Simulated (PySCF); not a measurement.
**C2H10SSi2 (SMILES [SiH3]C([SiH3])CS): density, localisation and related maps**

Input

```
{"job": {"kind": "uv", "xc": "CAM-B3LYP", "basis": "def2-SVPD", "nstates": 8, "ntriplets": 3}, "charge": 0, "multiplicity": 1}
Si     1.926666    -0.436849     0.174325
C      0.030943    -0.242041     0.270102
Si    -0.543539     1.526279     0.723945
C     -0.592460    -0.698240    -1.032218
S     -2.414093    -0.514373    -1.066154
H      2.500674    -0.125162     1.481129
H      2.459319     0.455978    -0.854954
H      2.247384    -1.823456    -0.180148
H     -0.321257    -0.911612     1.064035
H      0.347551     2.034551     1.767841
H     -1.912112     1.508284     1.238452
H     -0.457977     2.362121    -0.472026
H     -0.373556    -1.744310    -1.255097
H     -0.252056    -0.087876    -1.868720
H     -2.649901    -1.295304    -0.012424
```

Launched as:

```sh
OMP_NUM_THREADS=1 python probes_run.py task.json out
```

Geometry: GFN2-xTB.

Computed with CAM-B3LYP/def2-SVPD, SCF density, gas phase in PySCF.

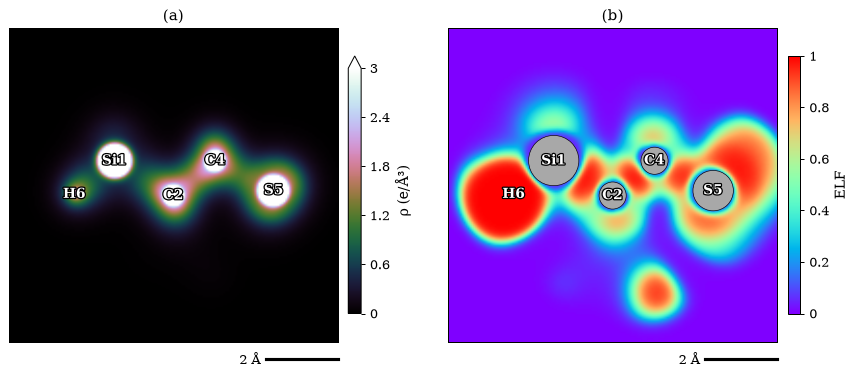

Figure 1. (a) electron density; (b) ELF on the plane of atoms C2, C4 and S5. Grey discs cover the atomic cores in the ELF map.

Question: What does the map show?

Answer: The plane passes through Si, C, S and H nuclei. C–C (1.51 Å): ρ is about 1.7 e/Å³ halfway; the ELF peaks at about 0.95 between the atoms: a shared electron pair. C–S (1.83 Å): ρ is about 1.2 e/Å³ halfway; the ELF peaks at about 0.95 between the atoms: a covalent bond. C–Si (1.91 Å): ρ at the midpoint is about 0.91 e/Å³; the ELF peaks at about 0.95 between the atoms; localised, covalent bonding. Si–H (1.46 Å): ρ is about 0.79 e/Å³ halfway; the ELF climbs to about 1 towards the hydrogen, as it does in any bond to H. The ELF also peaks beside S5, away from the bonds: lone-pair regions.

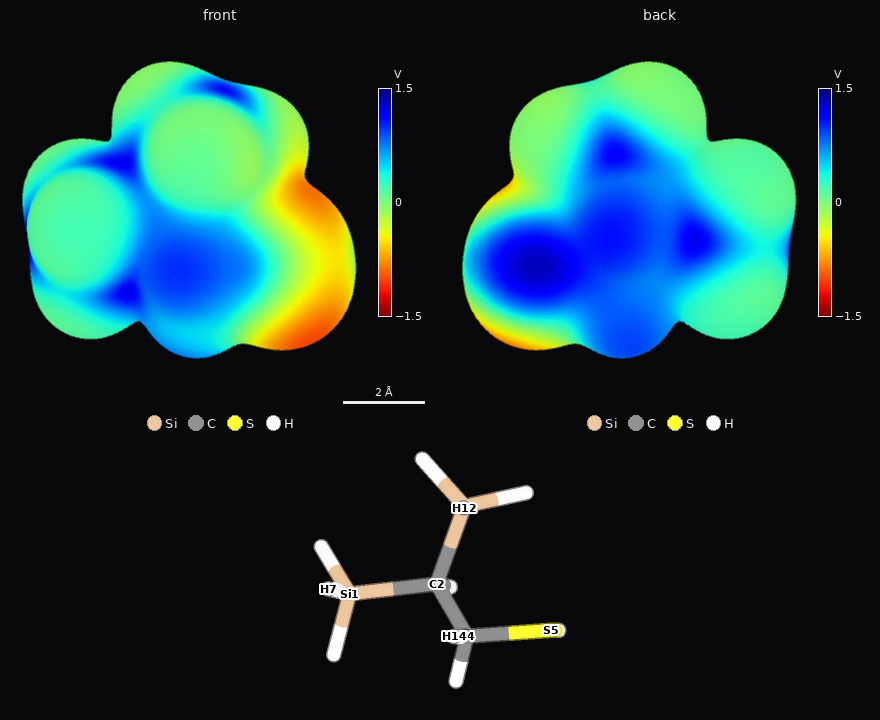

Figure 2. The molecular electrostatic potential painted on the density surface at 0.002 e/bohr³, seen from the front and from behind; red is negative and blue positive. The bare structure is drawn below in the same view.

Question: Describe the electrostatic potential map.

Answer: The most negative region (about −1.0 V, or −23 kcal/mol for a unit charge) lies over S5, the most positive (about +1.3 V, or +30 kcal/mol for a unit charge) over Si1 and H15.

The TDDFT CAM-B3LYP/def2-SVPD run behind this (15 atoms in its input) took 75 s (wall time) on one thread of Arm Neoverse N1, with a peak memory of 0.89 GiB. The host was shared, so the time is rough.
